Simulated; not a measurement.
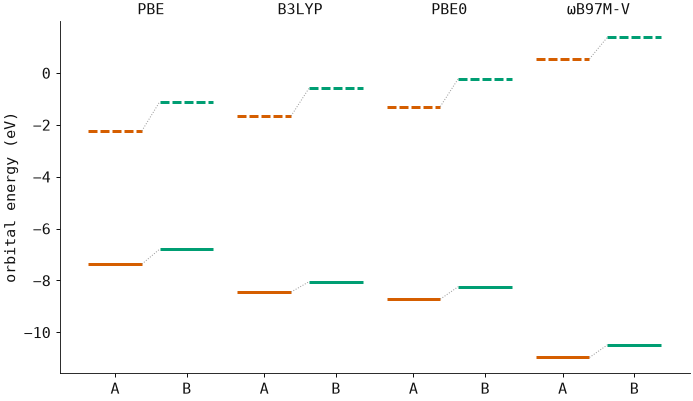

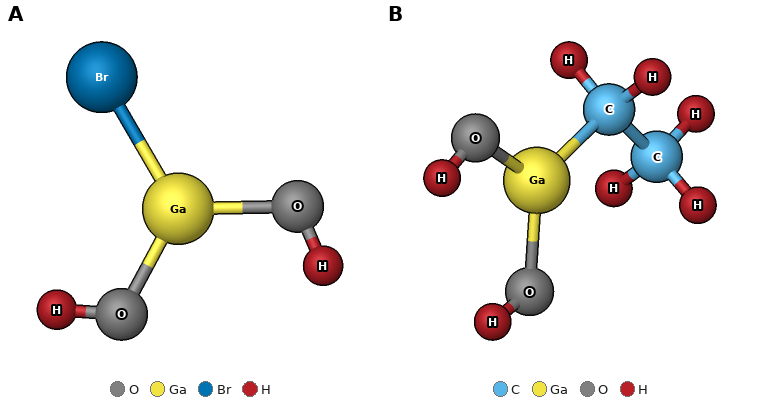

One change: A, GaH₂O₂Br (SMILES [OH][Ga]([OH])[Br]), becomes B, C₂H₇GaO₂ (SMILES C[CH2][Ga]([OH])[OH]). Br on Ga is replaced by C₂H₅. HOMO (solid) and LUMO (dashed) computed in def2-TZVPP at PBE0-D4/def2-TZVP geometries, both minima by their frequencies, gas phase. Empty levels above zero depend strongly on the basis.

What does the change do to HOMO and LUMO?

Answer. PBE: the HOMO rises by 0.58 eV, the LUMO rises by 1.13 eV, and the separation goes from 5.14 to 5.68 eV. B3LYP: the HOMO rises by 0.40 eV, the LUMO rises by 1.07 eV, and the separation goes from 6.79 to 7.46 eV. PBE0: the HOMO rises by 0.48 eV, the LUMO rises by 1.07 eV, and the separation goes from 7.43 to 8.02 eV. ωB97M-V: the HOMO rises by 0.49 eV, the LUMO rises by 0.84 eV, and the separation goes from 11.51 to 11.86 eV.

Do the functionals agree on the effect?

Answer. They agree on the direction for both levels; the HOMO shift lies between 0.40 and 0.58 eV and the LUMO shift between 0.84 and 1.13 eV, while the separations themselves differ by up to 6.4 eV between functionals.

Known limits of this run: one conformer of each flexible molecule.
